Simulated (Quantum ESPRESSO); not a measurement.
# NaCl, rock salt type, strained in the (001) plane, stepped through biaxial strain in the plane, part 5 of 6

Aim: how the results for NaCl, rock salt type, strained in the (001) plane change with biaxial strain in the plane.

Quantum ESPRESSO 7.5; plane-wave DFT, PBE, GBRV ultrasoft pseudopotentials.

So far. Step 6 (Variable-cell relaxation, -3 %):  The last row is no step: it is a fresh SCF in the final cell with a new plane-wave basis, -0 meV from the row before. Step 9 (Relaxing cell and ions, 3 %):  The last row is no step: it is a fresh SCF in the final cell with a new plane-wave basis, +0 meV from the row before.

## (10) Ground state, 3 %

The input, m7.scf.in:

```
&control
  prefix = 'm7.scf'
  outdir = './out'
  pseudo_dir = './pseudo'
  calculation = 'scf'
  tprnfor = .true.
/
&system
  ibrav = 0
  nat = 4
  ntyp = 2
  ecutwfc = 40
  ecutrho = 200
  occupations = 'fixed'
  nbnd = 20
/
&electrons
  conv_thr = 1e-09
  mixing_beta = 0.6
  electron_maxstep = 120
/
ATOMIC_SPECIES
  Na  22.9898  na_pbe_v1.5.uspp.F.UPF
  Cl  35.4500  cl_pbe_v1.4.uspp.F.UPF
CELL_PARAMETERS angstrom
  4.15157916600000 0.00000000000000 0.00000000000000
  0.00000000000000 4.15157916600000 0.00000000000000
  0.00000000000000 0.00000000000000 5.62280184100000
ATOMIC_POSITIONS crystal
  Na  0.000000000000 0.000000000000 0.000000000000
  Cl  0.500000000000 0.500000000000 0.000000000000
  Na  0.500000000000 0.500000000000 0.500000000000
  Cl  0.000000000000 0.000000000000 0.500000000000
K_POINTS automatic
  6 6 6 0 0 0
```

The run is started by

```sh
> OMP_NUM_THREADS=1 mpirun -n 4 pw.x -nk 4 -in m7.scf.in > m7.scf.out
```

The log of the run:

```text
[banner, memory and clock lines left out]
Program PWSCF v.7.5 starts
[...]
Message from routine setup:
[...]
number of electrons       =        32.00
     number of Kohn-Sham states=           20
     kinetic-energy cutoff     =      40.0000  Ry
     charge density cutoff     =     200.0000  Ry
[...]
number of k points=    40
[...]
Dense  grid:    31211 G-vectors     FFT dimensions: (  36,  36,  48)
[...]
negative rho (up, down):  3.072E-02 0.000E+00
     Starting wfcs are   18 randomized atomic wfcs +    2 random wfcs
[...]
negative rho (up, down):  3.154E-02 0.000E+00
[...]
estimated scf accuracy    <       0.11085880 Ry
[...]
negative rho (up, down):  3.054E-02 0.000E+00
[...]
estimated scf accuracy    <       0.01075239 Ry
[...]
negative rho (up, down):  2.982E-02 0.000E+00
[...]
estimated scf accuracy    <       0.00088323 Ry
[...]
negative rho (up, down):  2.990E-02 0.000E+00
[...]
estimated scf accuracy    <       0.00004166 Ry
[...]
negative rho (up, down):  2.993E-02 0.000E+00
[...]
estimated scf accuracy    <       0.00000191 Ry
[...]
negative rho (up, down):  2.990E-02 0.000E+00
[...]
estimated scf accuracy    <       0.00000116 Ry
[...]
negative rho (up, down):  2.990E-02 0.000E+00
[...]
estimated scf accuracy    <       0.00000001 Ry
[...]
negative rho (up, down):  2.989E-02 0.000E+00
[...]
highest occupied, lowest unoccupied level (ev):     0.4594    5.2715
!    total energy              =    -257.80580414 Ry
     estimated scf accuracy    <          1.6E-10 Ry
[...]
one-electron contribution =    -169.11071849 Ry
     hartree contribution      =      93.08983762 Ry
     xc contribution           =     -47.75610041 Ry
     ewald contribution        =    -134.02882287 Ry
     convergence has been achieved in   8 iterations
     negative rho (up, down):  2.989E-02 0.000E+00
[...]
Total force =     0.000000     Total SCF correction =     0.000000
[...]
```

Elapsed: 7.4 s, on 4 MPI ranks of Intel Xeon Platinum 8375C at 2.90GHz (Ice Lake), shared host; peak memory 0.39 GiB; 29 s of CPU time.

Numbers from this step:

| Property | Result |
| --- | --- |
| free energy | -3507.6267 eV |
| valence top, on the run's zero | 0.4594 eV |
| conduction bottom, on the run's zero | 5.272 eV |
| gap by band count | 4.812 eV |

## (11) Complex bands with pwcond.x, 3 %

The input, m7.cbs.in:

```
&inputcond
  outdir = './out'
  prefixl = 'm7.scf'
  band_file = 'm7.cbs'
  ikind = 0
  ewind = 4.0
  epsproj = 1e-05
  nz1 = 7
  energy0 = 7.5
  denergy = -0.15
/
3
  0.00000000 0.00000000 1.00000000
  0.50000000 0.00000000 1.00000000
  0.50000000 0.50000000 1.00000000
58
```

The run is started by

```sh
> OMP_NUM_THREADS=1 mpirun -n 4 pwcond.x -in m7.cbs.in > m7.cbs.out
```

The log of the run:

```text
[banner, memory and clock lines left out]
Program PWCOND v.7.5 starts
[citation notice left out]

[...]
./out/m7.scf.save/

[...]
negative rho (up, down):  2.989E-02 0.000E+00
     Reading collected, re-writing distributed wavefunctions

===== INPUT FILE containing the left lead =====

     GEOMETRY:

     lattice parameter (alat)  =       7.8453  a.u.
     the volume                =     653.9974 (a.u.)^3
     the cross section         =      61.5495 (a.u.)^2
     l of the unit cell        =       1.3544 (alat)
[...]
Right moving states:
   k1(2pi/a)   k2(2pi/a)   E-Ef (eV)
  -0.4250652  -0.0000000  -0.9000000
  -0.4250652  -0.0000000  -0.9000000
 Left moving states:
   k1(2pi/a)   k2(2pi/a)   E-Ef (eV)
   0.4250652  -0.0000000  -0.9000000
   0.4250652  -0.0000000  -0.9000000

---  E-Ef =   -1.0500000  k =    0.5000000   0.5000000
---  ie =         58  ik =          3
 Nchannels of the left tip =            2
 Right moving states:
   k1(2pi/a)   k2(2pi/a)   E-Ef (eV)
   0.4820405   0.0000000  -1.0500000
   0.4820405   0.0000000  -1.0500000
 Left moving states:
   k1(2pi/a)   k2(2pi/a)   E-Ef (eV)
  -0.4820405  -0.0000000  -1.0500000
  -0.4820405  -0.0000000  -1.0500000

[...]
```

Wall time 2 min (4 MPI ranks); peak memory 0.29 GiB; 8 min of CPU time.

K across = (0, 0) in the cell's reciprocal vectors; values within 0.0025 1/Å of each other count once, columns are sorted by size at each energy, a dash where no further value was kept. The Im kz of the slowest decaying states by energy, zero at the highest filled level of the SCF mesh:

| energy (eV) | decay 1 (Å⁻¹) | decay 2 (Å⁻¹) | decay 3 (Å⁻¹) |
| --- | --- | --- | --- |
| -1.050 | 0.619 | 0.714 | 1.56 |
| -0.450 | 0.753 | 1.51 | 1.65 |
| 0.000 | 0.025 | 0.092 | 0.766 |
| 0.450 | 0.269 | 0.512 | 0.77 |
| 1.050 | 0.352 | 0.687 | 0.767 |
| 1.500 | 0.38 | 0.758 | 1.33 |
| 1.950 | 0.391 | 0.749 | 0.804 |
| 2.550 | 0.386 | 0.729 | 0.844 |
| 3.000 | 0.367 | 0.711 | 0.862 |
| 3.450 | 0.336 | 0.689 | 0.872 |
| 4.050 | 0.268 | 0.654 | 0.878 |
| 4.500 | 0.18 | 0.623 | 0.876 |
| 4.950 | 0.587 | 0.87 | 0.917 |
| 5.550 | 0.53 | 0.823 | 0.856 |
| 6.000 | 0.476 | 0.745 | 0.841 |
| 6.450 | 0.407 | 0.656 | 0.822 |
| 7.050 | 0.254 | 0.514 | 0.791 |
| 7.500 | 0.12 | 0.372 | 0.762 |

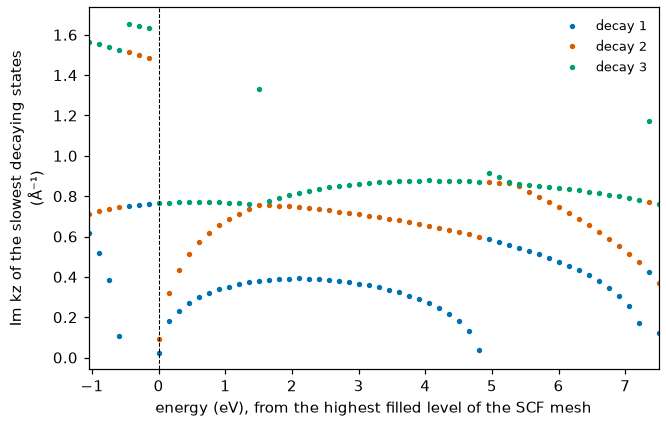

Im kz of the slowest decaying states, plotted against energy.

## (12) Variable-cell relaxation, 4 %

The input, m8.relax.in:

```
&control
  prefix = 'm8.relax'
  outdir = './out'
  pseudo_dir = './pseudo'
  nstep = 40
  forc_conv_thr = 0.001
  calculation = 'vc-relax'
/
&system
  ibrav = 0
  nat = 4
  ntyp = 2
  ecutwfc = 50
  ecutrho = 250
  occupations = 'fixed'
/
&electrons
  conv_thr = 1e-10
  mixing_beta = 0.6
  electron_maxstep = 120
/
&ions
/
&cell
  cell_dofree = 'z'
  press_conv_thr = 0.3
/
ATOMIC_SPECIES
  Na  22.9898  na_pbe_v1.5.uspp.F.UPF
  Cl  35.4500  cl_pbe_v1.4.uspp.F.UPF
CELL_PARAMETERS angstrom
  4.19188575936000 0.00000000000000 0.00000000000000
  0.00000000000000 4.19188575936000 0.00000000000000
  0.00000000000000 0.00000000000000 5.70021677800000
ATOMIC_POSITIONS crystal
  Na  0.000000000000 0.000000000000 0.000000000000
  Cl  0.500000000000 0.500000000000 0.000000000000
  Na  0.500000000000 0.500000000000 0.500000000000
  Cl  0.000000000000 0.000000000000 0.500000000000
K_POINTS automatic
  6 6 6 0 0 0
```

The run is started by

```sh
> OMP_NUM_THREADS=1 mpirun -n 4 pw.x -nk 4 -in m8.relax.in > m8.relax.out
```

The log of the run:

```text
[banner, memory and clock lines left out]
Program PWSCF v.7.5 starts
[...]
Message from routine setup:
[...]
number of electrons       =        32.00
     number of Kohn-Sham states=           16
     kinetic-energy cutoff     =      50.0000  Ry
     charge density cutoff     =     250.0000  Ry
[...]
number of k points=    40
[...]
Dense  grid:    45107 G-vectors     FFT dimensions: (  40,  40,  60)
[...]
negative rho (up, down):  3.076E-02 0.000E+00
     Starting wfcs are   18 randomized atomic wfcs
[...]
negative rho (up, down):  3.156E-02 0.000E+00
[...]
estimated scf accuracy    <       0.12222607 Ry
[...]
negative rho (up, down):  3.054E-02 0.000E+00
[...]
estimated scf accuracy    <       0.01332862 Ry
[...]
negative rho (up, down):  2.971E-02 0.000E+00
[...]
estimated scf accuracy    <       0.00108728 Ry
[...]
negative rho (up, down):  2.980E-02 0.000E+00
[...]
estimated scf accuracy    <       0.00032894 Ry
[...]
negative rho (up, down):  2.989E-02 0.000E+00
[...]
estimated scf accuracy    <       0.00004249 Ry
[...]
negative rho (up, down):  2.986E-02 0.000E+00
[...]
estimated scf accuracy    <       0.00002196 Ry
[...]
negative rho (up, down):  2.985E-02 0.000E+00
[...]
estimated scf accuracy    <       0.00000024 Ry
[...]
negative rho (up, down):  2.983E-02 0.000E+00
[...]
estimated scf accuracy    <          8.5E-09 Ry
[...]
negative rho (up, down):  2.983E-02 0.000E+00
[...]
estimated scf accuracy    <          2.9E-09 Ry
[...]
negative rho (up, down):  2.983E-02 0.000E+00
[...]
estimated scf accuracy    <          1.2E-10 Ry
[...]
negative rho (up, down):  2.983E-02 0.000E+00
[...]
highest occupied level (ev):     0.2406
!    total energy              =    -257.80470418 Ry
     estimated scf accuracy    <          1.4E-12 Ry
[...]
one-electron contribution =    -171.47151235 Ry
     hartree contribution      =      93.97871095 Ry
     xc contribution           =     -47.73477930 Ry
     ewald contribution        =    -132.57712348 Ry
     convergence has been achieved in  11 iterations
     negative rho (up, down):  2.983E-02 0.000E+00
[...]
Total force =     0.000000     Total SCF correction =     0.000000
[...]
negative rho (up, down):  2.983E-02 0.000E+00
[...]
negative rho (up, down):  2.982E-02 0.000E+00
[...]
negative rho (up, down):  2.982E-02 0.000E+00
[...]
estimated scf accuracy    <       0.00000026 Ry
[...]
negative rho (up, down):  2.982E-02 0.000E+00
[...]
estimated scf accuracy    <       0.00000002 Ry
[...]
negative rho (up, down):  2.982E-02 0.000E+00
[...]
estimated scf accuracy    <          1.8E-09 Ry
[...]
negative rho (up, down):  2.982E-02 0.000E+00
[...]
estimated scf accuracy    <          1.2E-10 Ry
[...]
negative rho (up, down):  2.982E-02 0.000E+00
[...]
highest occupied level (ev):     0.2503
!    total energy              =    -257.80475902 Ry
     estimated scf accuracy    <          1.1E-11 Ry
[...]
one-electron contribution =    -171.37690494 Ry
     hartree contribution      =      93.94422224 Ry
     xc contribution           =     -47.73583753 Ry
     ewald contribution        =    -132.63623878 Ry
     convergence has been achieved in   5 iterations
     negative rho (up, down):  2.982E-02 0.000E+00
[...]
Total force =     0.000000     Total SCF correction =     0.000000
[...]
negative rho (up, down):  2.982E-02 0.000E+00
[...]
WARNING: bfgs curvature condition failed, Theta= 0.864
[...]
negative rho (up, down):  2.981E-02 0.000E+00
[...]
negative rho (up, down):  2.982E-02 0.000E+00
[...]
estimated scf accuracy    <       0.00000033 Ry
[...]
negative rho (up, down):  2.982E-02 0.000E+00
[...]
estimated scf accuracy    <       0.00000003 Ry
[...]
negative rho (up, down):  2.982E-02 0.000E+00
[...]
estimated scf accuracy    <          2.3E-09 Ry
[...]
negative rho (up, down):  2.982E-02 0.000E+00
[...]
estimated scf accuracy    <          1.5E-10 Ry
[...]
negative rho (up, down):  2.982E-02 0.000E+00
[...]
estimated scf accuracy    <          1.3E-11 Ry
[...]
negative rho (up, down):  2.982E-02 0.000E+00
[...]
estimated scf accuracy    <          1.5E-12 Ry
[...]
negative rho (up, down):  2.982E-02 0.000E+00
[...]
highest occupied level (ev):     0.2611
!    total energy              =    -257.80481449 Ry
     estimated scf accuracy    <          3.9E-13 Ry
[...]
one-electron contribution =    -171.27305217 Ry
     hartree contribution      =      93.90642600 Ry
     xc contribution           =     -47.73700607 Ry
     ewald contribution        =    -132.70118224 Ry
     convergence has been achieved in   7 iterations
     negative rho (up, down):  2.982E-02 0.000E+00
[...]
Total force =     0.000000     Total SCF correction =     0.000000
[...]
negative rho (up, down):  2.982E-02 0.000E+00
[...]
negative rho (up, down):  2.980E-02 0.000E+00
[...]
negative rho (up, down):  2.981E-02 0.000E+00
[...]
estimated scf accuracy    <       0.00000076 Ry
[...]
negative rho (up, down):  2.981E-02 0.000E+00
[...]
estimated scf accuracy    <       0.00000006 Ry
[...]
negative rho (up, down):  2.981E-02 0.000E+00
[...]
estimated scf accuracy    <          6.0E-09 Ry
[...]
negative rho (up, down):  2.981E-02 0.000E+00
[...]
estimated scf accuracy    <          4.2E-10 Ry
[...]
negative rho (up, down):  2.981E-02 0.000E+00
[...]
estimated scf accuracy    <          3.3E-11 Ry
[...]
negative rho (up, down):  2.981E-02 0.000E+00
[...]
estimated scf accuracy    <          8.4E-12 Ry
[...]
negative rho (up, down):  2.981E-02 0.000E+00
[...]
estimated scf accuracy    <          1.7E-12 Ry
[...]
negative rho (up, down):  2.981E-02 0.000E+00
[...]
highest occupied level (ev):     0.2774
!    total energy              =    -257.80488790 Ry
     estimated scf accuracy    <          2.0E-14 Ry
[...]
one-electron contribution =    -171.11774363 Ry
     hartree contribution      =      93.85007274 Ry
     xc contribution           =     -47.73878532 Ry
     ewald contribution        =    -132.79843169 Ry
     convergence has been achieved in   8 iterations
     negative rho (up, down):  2.981E-02 0.000E+00
[...]
Total force =     0.000000     Total SCF correction =     0.000000
[...]
negative rho (up, down):  2.981E-02 0.000E+00
[...]
negative rho (up, down):  2.979E-02 0.000E+00
[...]
negative rho (up, down):  2.979E-02 0.000E+00
[...]
estimated scf accuracy    <       0.00000171 Ry
[...]
negative rho (up, down):  2.979E-02 0.000E+00
[...]
estimated scf accuracy    <       0.00000015 Ry
[...]
negative rho (up, down):  2.979E-02 0.000E+00
[...]
estimated scf accuracy    <       0.00000001 Ry
[...]
negative rho (up, down):  2.979E-02 0.000E+00
[...]
estimated scf accuracy    <          9.1E-10 Ry
[...]
negative rho (up, down):  2.979E-02 0.000E+00
[...]
estimated scf accuracy    <          7.8E-11 Ry
[...]
negative rho (up, down):  2.979E-02 0.000E+00
[...]
estimated scf accuracy    <          2.3E-11 Ry
[...]
negative rho (up, down):  2.979E-02 0.000E+00
[...]
estimated scf accuracy    <          1.2E-12 Ry
[...]
negative rho (up, down):  2.979E-02 0.000E+00
[...]
highest occupied level (ev):     0.3019
!    total energy              =    -257.80497520 Ry
     estimated scf accuracy    <          1.7E-14 Ry
[...]
one-electron contribution =    -170.88582209 Ry
     hartree contribution      =      93.76627682 Ry
     xc contribution           =     -47.74150317 Ry
     ewald contribution        =    -132.94392675 Ry
     convergence has been achieved in   8 iterations
     negative rho (up, down):  2.979E-02 0.000E+00
[...]
Total force =     0.000000     Total SCF correction =     0.000000
[...]
negative rho (up, down):  2.979E-02 0.000E+00
[...]
negative rho (up, down):  2.976E-02 0.000E+00
[...]
negative rho (up, down):  2.976E-02 0.000E+00
[...]
estimated scf accuracy    <       0.00000367 Ry
[...]
negative rho (up, down):  2.977E-02 0.000E+00
[...]
estimated scf accuracy    <       0.00000030 Ry
[...]
negative rho (up, down):  2.977E-02 0.000E+00
[...]
estimated scf accuracy    <       0.00000002 Ry
[...]
negative rho (up, down):  2.977E-02 0.000E+00
[...]
estimated scf accuracy    <          1.6E-09 Ry
[...]
negative rho (up, down):  2.977E-02 0.000E+00
[...]
estimated scf accuracy    <          1.5E-10 Ry
[...]
negative rho (up, down):  2.977E-02 0.000E+00
[...]
estimated scf accuracy    <          1.5E-11 Ry
[...]
negative rho (up, down):  2.977E-02 0.000E+00
[...]
estimated scf accuracy    <          3.0E-12 Ry
[...]
negative rho (up, down):  2.977E-02 0.000E+00
[...]
highest occupied level (ev):     0.3390
!    total energy              =    -257.80505197 Ry
     estimated scf accuracy    <          1.5E-14 Ry
[...]
one-electron contribution =    -170.54033409 Ry
     hartree contribution      =      93.64227286 Ry
     xc contribution           =     -47.74569581 Ry
     ewald contribution        =    -133.16129493 Ry
     convergence has been achieved in   8 iterations
     negative rho (up, down):  2.977E-02 0.000E+00
[...]
Total force =     0.000000     Total SCF correction =     0.000000
[...]
negative rho (up, down):  2.977E-02 0.000E+00
[...]
negative rho (up, down):  2.974E-02 0.000E+00
[...]
negative rho (up, down):  2.975E-02 0.000E+00
[...]
estimated scf accuracy    <       0.00000156 Ry
[...]
negative rho (up, down):  2.975E-02 0.000E+00
[...]
estimated scf accuracy    <       0.00000013 Ry
[...]
negative rho (up, down):  2.975E-02 0.000E+00
[...]
estimated scf accuracy    <       0.00000001 Ry
[...]
negative rho (up, down):  2.975E-02 0.000E+00
[...]
estimated scf accuracy    <          7.9E-10 Ry
[...]
negative rho (up, down):  2.975E-02 0.000E+00
[...]
estimated scf accuracy    <          7.0E-11 Ry
[...]
negative rho (up, down):  2.975E-02 0.000E+00
[...]
estimated scf accuracy    <          1.7E-11 Ry
[...]
negative rho (up, down):  2.975E-02 0.000E+00
[...]
estimated scf accuracy    <          1.8E-12 Ry
[...]
negative rho (up, down):  2.975E-02 0.000E+00
[...]
highest occupied level (ev):     0.3630
!    total energy              =    -257.80506499 Ry
     estimated scf accuracy    <          4.4E-14 Ry
[...]
one-electron contribution =    -170.32050115 Ry
     hartree contribution      =      93.56390117 Ry
     xc contribution           =     -47.74845705 Ry
     ewald contribution        =    -133.30000797 Ry
     convergence has been achieved in   8 iterations
     negative rho (up, down):  2.975E-02 0.000E+00
[...]
Total force =     0.000000     Total SCF correction =     0.000000
[...]
negative rho (up, down):  2.975E-02 0.000E+00
[...]
number of electrons       =        32.00
     number of Kohn-Sham states=           16
     kinetic-energy cutoff     =      50.0000  Ry
     charge density cutoff     =     250.0000  Ry
[...]
number of k points=    40
[...]
Dense  grid:    44321 G-vectors     FFT dimensions: (  40,  40,  54)
[...]
negative rho (up, down):  3.105E-02 0.000E+00
     Starting wfcs are   18 randomized atomic wfcs
[...]
negative rho (up, down):  3.165E-02 0.000E+00
[...]
estimated scf accuracy    <       0.11112210 Ry
[...]
negative rho (up, down):  3.070E-02 0.000E+00
[...]
estimated scf accuracy    <       0.00985550 Ry
[...]
negative rho (up, down):  3.002E-02 0.000E+00
[...]
estimated scf accuracy    <       0.00084234 Ry
[...]
negative rho (up, down):  3.010E-02 0.000E+00
[...]
estimated scf accuracy    <       0.00006348 Ry
[...]
negative rho (up, down):  3.017E-02 0.000E+00
[...]
estimated scf accuracy    <       0.00000592 Ry
[...]
negative rho (up, down):  3.015E-02 0.000E+00
[...]
estimated scf accuracy    <       0.00000550 Ry
[...]
negative rho (up, down):  3.013E-02 0.000E+00
[...]
estimated scf accuracy    <       0.00000108 Ry
[...]
negative rho (up, down):  3.013E-02 0.000E+00
[...]
estimated scf accuracy    <       0.00000002 Ry
[...]
negative rho (up, down):  3.013E-02 0.000E+00
[...]
estimated scf accuracy    <          4.5E-10 Ry
[...]
negative rho (up, down):  3.013E-02 0.000E+00
[...]
estimated scf accuracy    <          2.8E-10 Ry
[...]
negative rho (up, down):  3.013E-02 0.000E+00
[...]
estimated scf accuracy    <          8.6E-11 Ry
[...]
```

Wall time 79 s (4 MPI ranks); peak memory 0.49 GiB; 5.2 min of CPU time.

The steps of the relaxation:

| step | energy less that of the first step (eV) | largest force (eV/Å) | volume (Å³) |
| --- | --- | --- | --- |
| 1 | 0.0000 | 0.0000 | 100.16 |
| 2 | -0.0007 | 0.0000 | 100.02 |
| 3 | -0.0015 | 0.0000 | 99.86 |
| 4 | -0.0025 | 0.0000 | 99.62 |
| 5 | -0.0037 | 0.0000 | 99.26 |
| 6 | -0.0047 | 0.0000 | 98.72 |
| 7 | -0.0049 | 0.0000 | 98.37 |
| 8 | -0.0046 | 0.0000 | 98.37 |

| conventional cell, symmetrised | before | after | change |
| --- | --- | --- | --- |
| a (Å) | 4.192 | 4.192 | -0.0 % |
| b (Å) | 4.192 | 4.192 | -0.0 % |
| c (Å) | 5.700 | 5.598 | -1.8 % |
| volume (Å³/atom) | 25.04 | 24.59 | -1.8 % |

The relaxed structure:

```xyz
4
Lattice="4.1919 0.0000 0.0000 0.0000 4.1919 0.0000 0.0000 0.0000 5.5983" Properties=species:S:1:pos:R:3 pbc="T T T"
Na    0.0000    0.0000    0.0000
Cl    2.0959    2.0959    0.0000
Na    2.0959    2.0959    2.7992
Cl    0.0000    0.0000    2.7992
```

 The last row is no step: it is a fresh SCF in the final cell with a new plane-wave basis, +0 meV from the row before.

Numbers from this step:

```
free energy                    : -3507.6163 eV
valence top, on the run's zero : 0.363 eV
```

(Part 5 of 6 ends here.)

[Logs are printed without paths, hosts, clocks, repeated set-up lines and the standing remarks that a program may print on its own settings, such as how far it seeks lower states.]

[Hosts, paths, dates, database ids (printed as entryN), source tags and the programs' standing remarks are cut or masked in the printed files.]

[Maps of the electrostatic potential energy from the unnamed code leave out the sawtooth potential of an applied field or a dipole correction, so their vacuum need not be flat; planar profiles and work functions include it.]
